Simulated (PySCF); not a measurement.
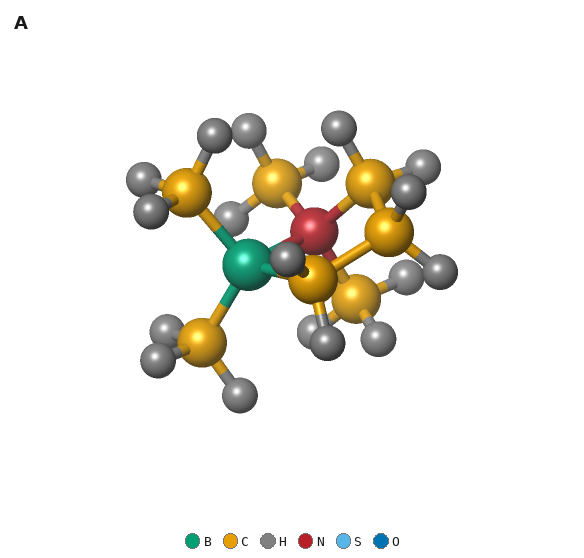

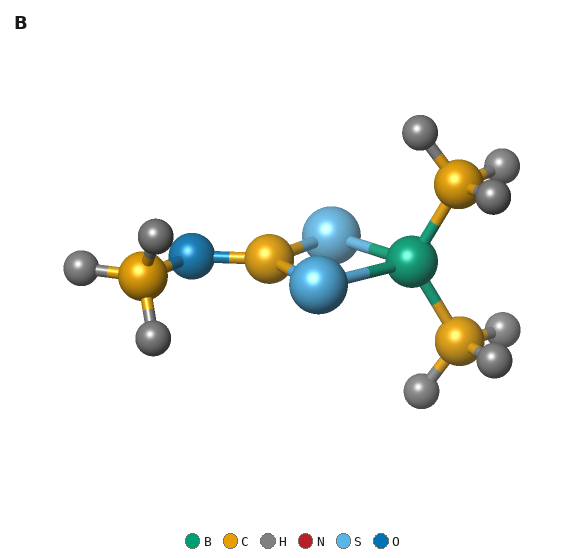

Two related species, optimised with PBE0-D3(BJ)/def2-SVP; properties computed with PySCF 2.14.0. Both: charge 0, singlet.

Question. Identify both.

Answer. A is BMe2(dmp), B is BMe2(S2COMe).

Compare them. With CAM-B3LYP/def2-SVPD: dipole moment (D), HOMO–LUMO gap (eV), HOMO energy (Kohn–Sham orbital) (eV), lowest vertical singlet excitation (eV), mean static polarisability (bohr³). With KT2/pcSseg-1: shielding of B (ppm). With PBE0/pcSseg-1: Hirshfeld charge of B (e), IAO charge of B (e). With PBE0-D3(BJ)/def2-SVP: mean B–C length (Å).

```json
{"quantity": "dipole moment (D)", "A": "4.11", "B": "3.26"}
{"quantity": "HOMO–LUMO gap (eV)", "A": "9.52", "B": "7.84"}
{"quantity": "HOMO energy (Kohn–Sham orbital) (eV)", "A": "−8.49", "B": "−8.48"}
{"quantity": "lowest vertical singlet excitation (eV)", "A": "7.04", "B": "4.74"}
{"quantity": "mean static polarisability (bohr³)", "A": "105.2", "B": "108.7"}
{"quantity": "shielding of B (ppm)", "A": "101.1", "B": "100.0"}
{"quantity": "Hirshfeld charge of B (e)", "A": "0.07", "B": "0.07"}
{"quantity": "IAO charge of B (e)", "A": "0.12", "B": "0.05"}
{"quantity": "mean B–C length (Å)", "A": "1.628", "B": "1.592"}
```

Each is one conformer, and no frequency run is at hand to confirm it as a minimum.

Wall times with 17 to 27 atoms in the input: PBE0/pcSseg-1 NMR shielding (2 runs), 87 s to 1.8 min each; KT2/pcSseg-1 NMR shielding (2 runs), 93 s to 1.9 min each; TDDFT CAM-B3LYP/def2-SVPD (2 runs), 3 to 3.9 min each; PBE0-D3(BJ)/def2-SVP geometry optimisation (2 runs), 4.4 to 8.1 min each. They ran on one thread of Arm Neoverse V1 or Intel Xeon at 2.5 GHz. Each time covers all that its run computed. The hosts were shared, so the times are rough.
